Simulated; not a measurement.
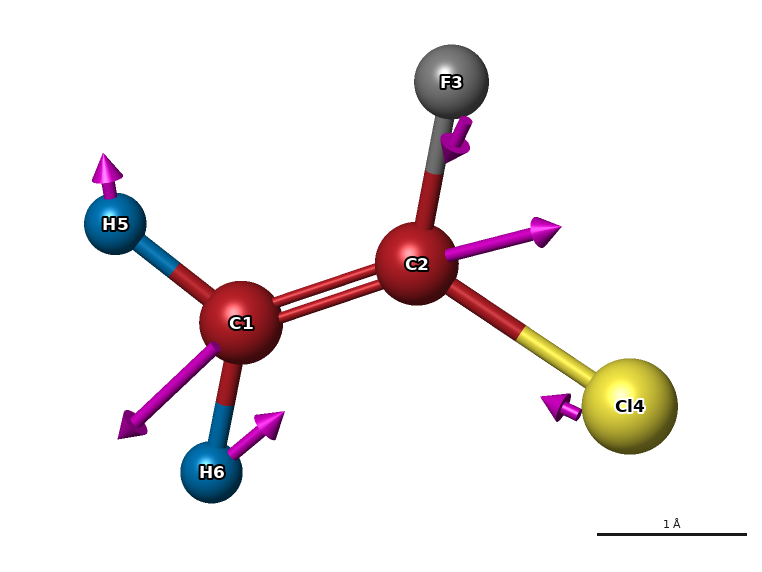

Arrows show the forces on the atoms, 0.9 Å of arrow for 1 eV/Å; forces under a tenth of the largest aren't drawn. Level of theory: PBE0-D4/def2-TZVPP.

### On which atom is the force largest, and how large is it?

On C1: 1.11 eV/Å.

### Along which bond is the force strongest?

C1–C2, now 1.308 Å: the forces push its atoms apart, so a first step downhill lengthens it.

List the force components in the frame of the picture (x right, y up, z towards the viewer), in eV/Å.

```json
{"atom": "C1", "Fx": "−0.74", "Fy": "−0.69", "Fz": "−0.46"}
{"atom": "C2", "Fx": "0.85", "Fy": "0.22", "Fz": "0.50"}
{"atom": "F3", "Fx": "−0.16", "Fy": "−0.33", "Fz": "−0.24"}
{"atom": "Cl4", "Fx": "−0.29", "Fy": "0.14", "Fz": "−0.08"}
{"atom": "H5", "Fx": "−0.06", "Fy": "0.33", "Fz": "0.10"}
{"atom": "H6", "Fx": "0.40", "Fy": "0.33", "Fz": "0.18"}
```

Timing: the PBE0-D4/def2-TZVPP run behind this (6 atoms in its input) took 4.4 s (wall time) on 2 threads (processor not recorded). The program was a development build.
